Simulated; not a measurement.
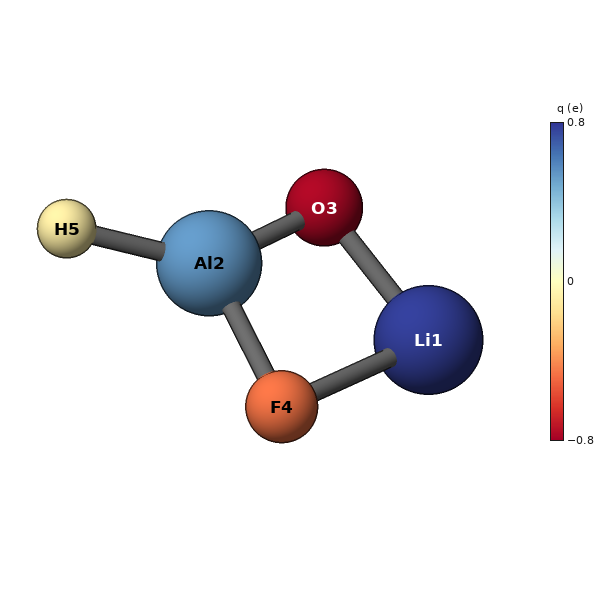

Atoms are coloured by their Mulliken charges. Computed geometry: PBE0-D4/def2-TZVP optimisation. No frequency run is at hand to confirm it as a minimum. Properties computed with RKS PBE0-D4/def2-TZVP.

Which atom carries the highest charge (most positive or least negative)?

Answer. Li1 (0.77 e).

And the lowest?

Answer. O3 (−0.76 e).

List the Mulliken charges.

```tsv
atom	value (e)
Li1	0.77
Al2	0.53
O3	−0.76
F4	−0.46
H5	−0.08
```

Mulliken values depend strongly on the basis set and can even reverse the polarity of a bond.

The PBE0-D4/def2-TZVP run behind this (5 atoms in its input) took 20 s (wall time) on 2 threads of Arm Neoverse V1. The host was shared, and the program was a development build.
